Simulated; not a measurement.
```yaml
crystal:
  periodic: [false, false, false]
  atoms:
    - {symbol: C, position_ang: [-0.263600, 0.423500, -0.013300]}
    - {symbol: S, position_ang: [1.116800, -0.227000, 0.544700]}
    - {symbol: H, position_ang: [-0.721900, -0.053200, -0.524000]}
basis:
  gaussian: {orbitals: def2-TZVPP}
magnetization: {spin_polarized: true, initial_magnetization: 1}
hamiltonian: {xc: lda}
output: {forces: true}
```

Geometry: atoms displaced at random (about 0.07 Å) from a stationary point of GFN2-xTB.

Describe the molecule in this file.

It has 3 atoms: 1 carbon, 1 hydrogen and 1 sulfur (CHS). Its SMILES string is `[CH]=S`. It is an open-shell species. Coordination: 1 C bent.

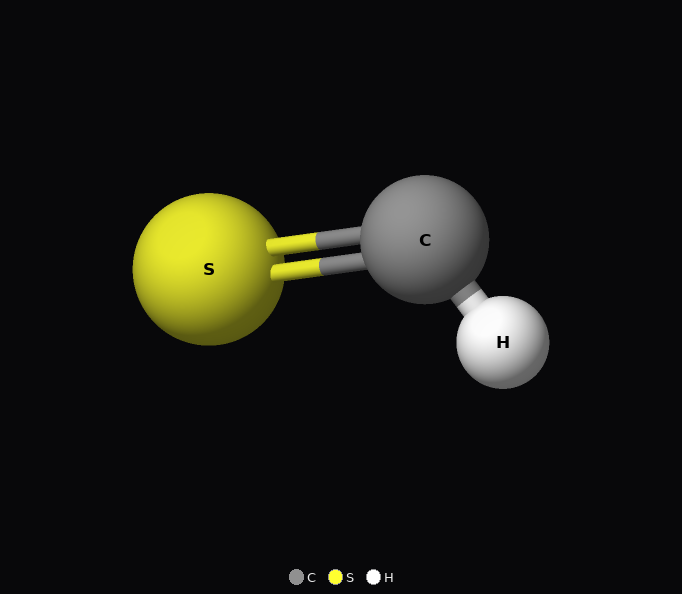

Figure made from data computed with an electronic-structure code.

Cost: the run behind this (3 atoms in its input) took 0.66 s on 4 threads (processor not recorded). The program was a development build.
